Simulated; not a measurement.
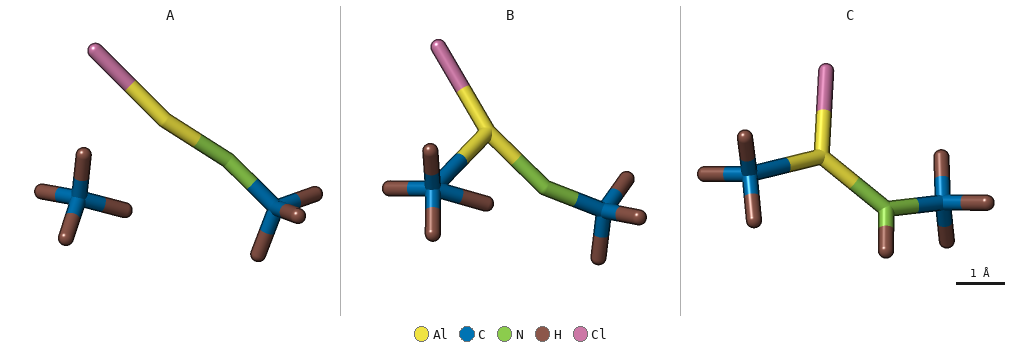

Three geometries of C$_{2}$H$_{7}$AlClN: a saddle point and the two relaxed ends that it joins, in shuffled order. The picture is a stick view, seen at a tilt. Sticks join atoms that are closer than about 1.2 times the sum of their covalent radii (a little more with hydrogen).

Stationary points at PBE0-D4/def2-TZVP, single-point energies with CAM-B3LYP-D4 (def2-TZVPP where no basis is named). The energies are electronic, without zero-point or thermal terms, and both ends are the relaxed geometries reached downhill from the saddle, with any fragments still in contact.

Q: Identify the saddle point and describe the reaction.

A: Frame B is the saddle point. Counted by bonded pieces, C holds C₂H₇AlClN and A holds CH₃AlClN + CH₄. From C over the saddle to A, a bond forms: C–H (3.39 → 1.26 → 1.10 Å). Bonds break: Al–C (1.94 → 2.17 → 3.19 Å), H–N (1.01 → 1.60 → 3.10 Å). The saddle has one imaginary mode, 730i cm⁻¹. The end A keeps a soft imaginary mode of 37i cm⁻¹, so it isn't quite a minimum. With CAM-B3LYP-D4 the barrier is 78.2 kcal/mol from C and 8.7 kcal/mol from A, and A lies 69.5 kcal/mol above C.

Wall time of the runs with 12 atoms in the input: CAM-B3LYP-D4/def2-TZVPP (3 runs), 2.2 to 2.3 s each; PBE0-D4/def2-TZVP vibrational analysis (3 runs), 1.9 min each. They ran on 8 threads of Arm Neoverse V1. The times give a sense of scale, and aren't a controlled comparison. The hosts were shared, so the times are rough. The program was a development build.
